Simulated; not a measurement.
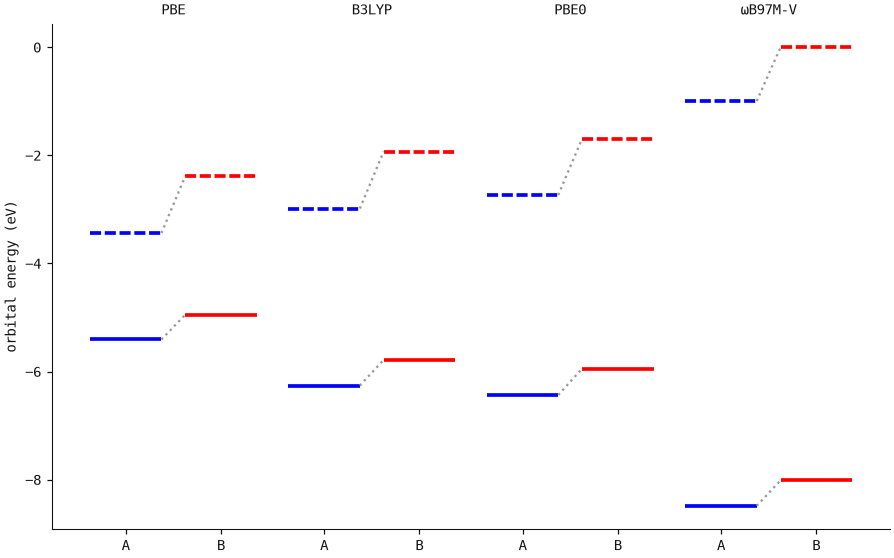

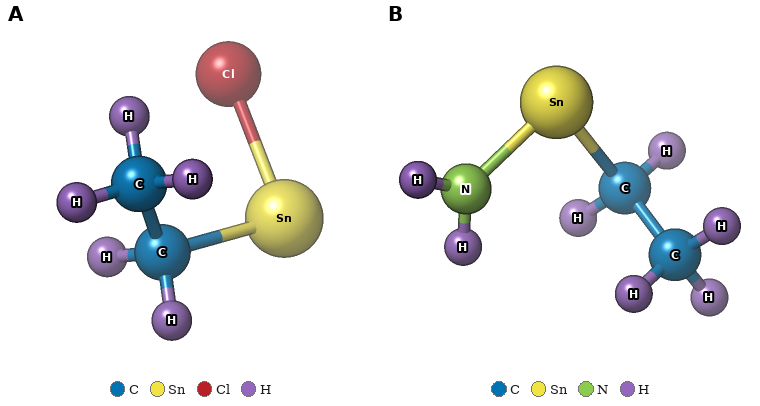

One change: A, C₂H₅ClSn (SMILES C[CH2][Sn][Cl]), becomes B, C₂H₇NSn (SMILES C[CH2][Sn][NH2]). Cl on Sn is replaced by NH₂. HOMO (solid) and LUMO (dashed) computed in def2-TZVPP at PBE0-D4/def2-TZVP geometries, both minima by their frequencies, gas phase.

Question: What does the change do to HOMO and LUMO?

Answer: PBE: the HOMO rises by 0.46 eV, the LUMO rises by 1.05 eV, and the separation goes from 1.97 to 2.56 eV. B3LYP: the HOMO rises by 0.48 eV, the LUMO rises by 1.05 eV, and the separation goes from 3.28 to 3.85 eV. PBE0: the HOMO rises by 0.49 eV, the LUMO rises by 1.04 eV, and the separation goes from 3.70 to 4.25 eV. ωB97M-V: the HOMO rises by 0.47 eV, the LUMO rises by 0.99 eV, and the separation goes from 7.49 to 8.01 eV.

Question: Do the functionals agree on the effect?

Answer: They agree on the direction for both levels; the HOMO shift lies between 0.46 and 0.49 eV and the LUMO shift between 0.99 and 1.05 eV, while the separations themselves differ by up to 5.5 eV between functionals.

Note: core potentials past krypton; spin-orbit coupling is left out, and with Sn it can shift these values; one conformer of each flexible molecule.
